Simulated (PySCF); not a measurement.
Run report: TaO₂Cl, frequency calculation

TaO₂Cl, computed with RKS-based PBE0, Ta def2-TZVP with ECP60, O def2-TZVP, Cl def2-TZVP; non-relativistic Hamiltonian with a scalar-relativistic core potential; density fitting (PySCF 2.14.0).

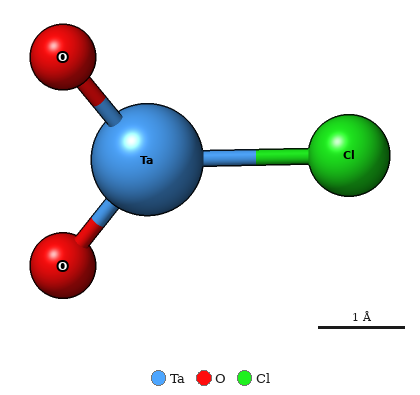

Figure 1. The input geometry (ball-and-stick view, seen at a tilt). Sticks mark near contacts. Bond lengths as drawn: Cl–Ta 2.36 Å and O–Ta 1.73 Å.

## Input
```python
from pyscf import gto, scf, dft
mol = gto.M(atom='''
Ta     0.000000     0.000000    -0.205327
O      1.422162     0.000000    -1.189528
O     -1.422162     0.000000    -1.189528
Cl    -0.000000     0.000000     2.150603''',
    basis={'Ta': 'def2-TZVP', 'O': 'def2-TZVP', 'Cl': 'def2-TZVP'},
    ecp={'Ta': 'def2-TZVP'},
    charge=0, spin=0)
mf = dft.RKS(mol, xc='PBE0')
mf.grids.atom_grid = (75, 302)
aux = {'Ta': 'def2-universal-JKFIT', 'O': 'def2-universal-JKFIT', 'Cl': 'def2-universal-JKFIT'}
mf = mf.density_fit(auxbasis=aux)
mf.conv_tol = 1e-09
mf.diis_space = 10
mf.max_cycle = 60
mf.verbose = 4
mf.kernel()
```

The script is an equivalent of the set-up of the self-consistent field. The run itself was carried out by a driver, which started from the orbitals of the step before it where there was one and computed the further properties.

Run on 4 threads of Arm Neoverse V1, 24 GiB of memory available, shared host.

Command:
```bash
OMP_NUM_THREADS=4 python axn.py task.json out
```

## Log
```
init E= -667.552982477789
  HOMO = -0.321259860643313  LUMO = -0.16793823929184  gap/eV = 4.17209
cycle= 1 E= -667.552982477786  delta_E= 2.96e-12  |g|= 5.09e-06  |ddm|= 7e-06
  HOMO = -0.321259445111003  LUMO = -0.167937175551259  gap/eV = 4.17211
Extra cycle  E= -667.55298247777  delta_E= 1.66e-11  |g|= 9.97e-06  |ddm|= 1.02e-05
converged SCF energy = -667.55298247777
```

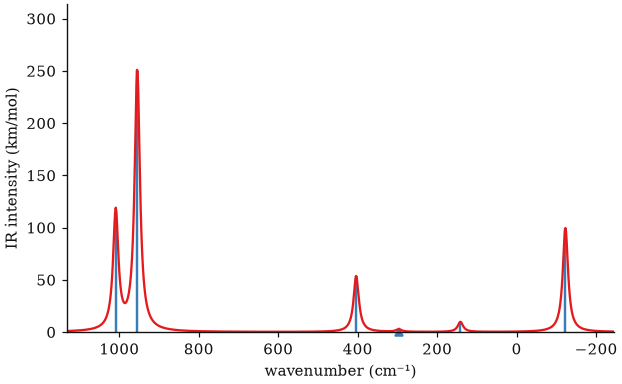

Figure 2. Harmonic infrared spectrum, unscaled: sticks (degenerate modes added up, dark ones marked on the axis) with a Lorentzian envelope of 16 cm⁻¹ full width, scaled to the tallest stick; imaginary modes are drawn at negative wavenumbers. 6 modes from 123i to 1009 cm⁻¹, 1 imaginary beyond 8i (123i cm⁻¹): a first-order saddle point, if the geometry is stationary. The strongest line is at 955 cm⁻¹ (251 km/mol). All modes, in cm⁻¹ (km/mol): 123i (100), 142 (9.7), 296 (2.4), 404 (54), 955 (251), 1009 (114).

## Results in brief

| quantity | value |
| --- | --- |
| outcome | converged |
| total energy | −667.552982 hartree |
| HOMO | −8.74 eV |
| LUMO | −4.57 eV |
| zero-point energy | 0.006391 hartree |
| dipole moment | 1.85 D |
| wavenumbers, lowest and highest | 123i and 1009 cm⁻¹ |
| wall time | 44 s (CPU time 2.5 min) |
| peak memory | 1.5 GiB |
